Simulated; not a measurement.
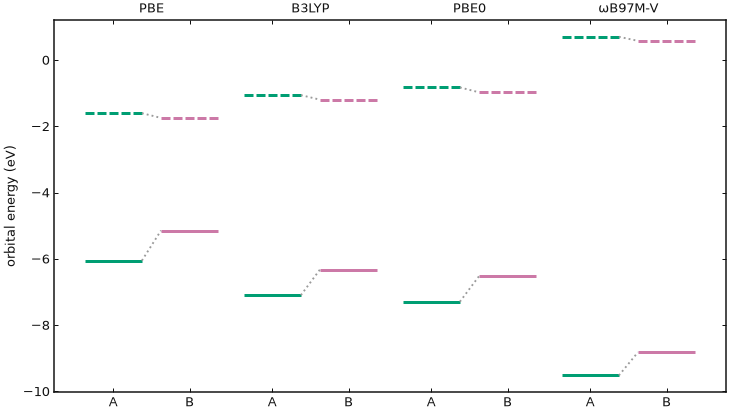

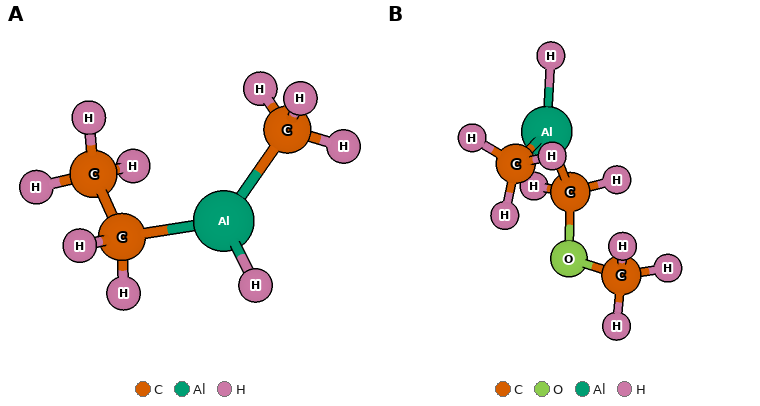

One change: A, C₃H₉Al (SMILES C[CH2][AlH][CH3]), becomes B, C₃H₉AlO (SMILES CO[CH2][AlH][CH3]). CH₃ on C is replaced by CH₃O (bound through O). HOMO (solid) and LUMO (dashed) computed in def2-TZVPP at PBE0-D4/def2-TZVP geometries, both minima by their frequencies, gas phase. Empty levels above zero depend strongly on the basis.

**What does the change do to HOMO and LUMO?**

PBE: the HOMO rises by 0.91 eV, the LUMO falls by 0.14 eV, and the separation goes from 4.45 to 3.40 eV. B3LYP: the HOMO rises by 0.77 eV, the LUMO falls by 0.14 eV, and the separation goes from 6.04 to 5.13 eV. PBE0: the HOMO rises by 0.77 eV, the LUMO falls by 0.15 eV, and the separation goes from 6.47 to 5.55 eV. ωB97M-V: the HOMO rises by 0.70 eV, the LUMO falls by 0.12 eV, and the separation goes from 10.22 to 9.40 eV.

**Do the functionals agree on the effect?**

They agree on the direction for both levels; the HOMO shift lies between 0.70 and 0.91 eV and the LUMO shift between −0.15 and −0.12 eV, while the separations themselves differ by up to 6.0 eV between functionals.

Known limits of this run: one conformer of each flexible molecule.
